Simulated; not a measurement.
# Infrared and Raman spectrum of SnSe₂ from first principles

A single layer of SnSe₂ with a hexagonal cell, 3.2 Å from its lowest to its highest nuclei, a = 3.802 Å in the plane. Zone-centre modes computed with PBEsol by linear response (a plane-wave cutoff of 420 eV and 9 × 9 × 1 k-points). Each line is drawn with a width of 12 cm⁻¹, chosen for the plot; the lines are those of transverse modes.

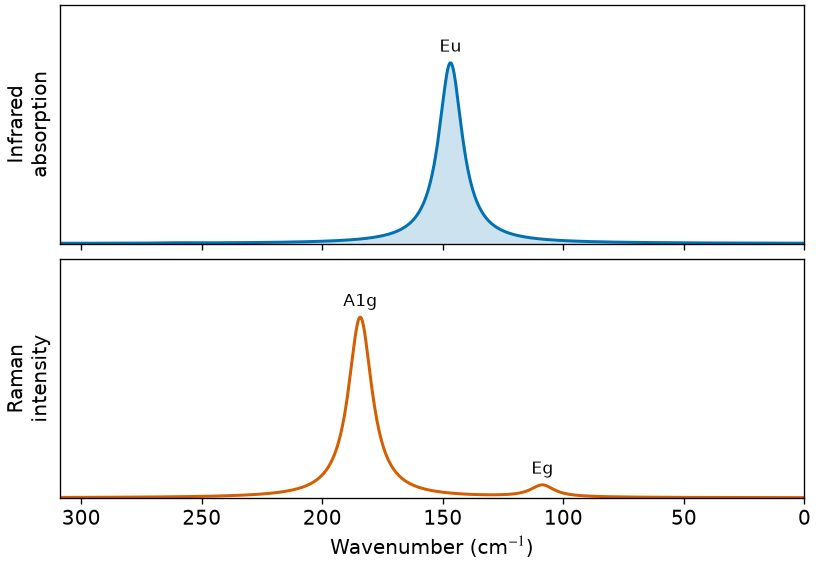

## Exercises

1. At which wavenumber is the strongest infrared line?
2. How many lines does the infrared spectrum show, counting those above 3 % of the strongest?
3. Is there a mode that shows in both spectra, and what does that say about the crystal?

## Answers

1. 146.8 cm⁻¹.
2. One, although there are 6 optical modes at the zone centre.
3. No. That fits a crystal with a centre of inversion.

| frequency (cm⁻¹) | modes | symmetry | infrared (strongest = 100) | Raman (strongest = 100) |
| --- | --- | --- | --- | --- |
| 108.7 | 2 | Eg | 0 | 6.6 |
| 146.8 | 2 | Eu | 100 | 0 |
| 184.3 | 1 | A1g | 0 | 100 |
| 258.0 | 1 | A2u | 0.2 | 0 |

Away from the zone centre this structure has imaginary frequencies with PBEsol, so it isn't stable at this level.

Run time: 8.9 min on 8 threads of Arm Neoverse V2, shared host (DFPT phonons and Raman tensors, PBEsol, SnSe2, 3 atoms, k-mesh 9×9×1, cutoff 420 eV).
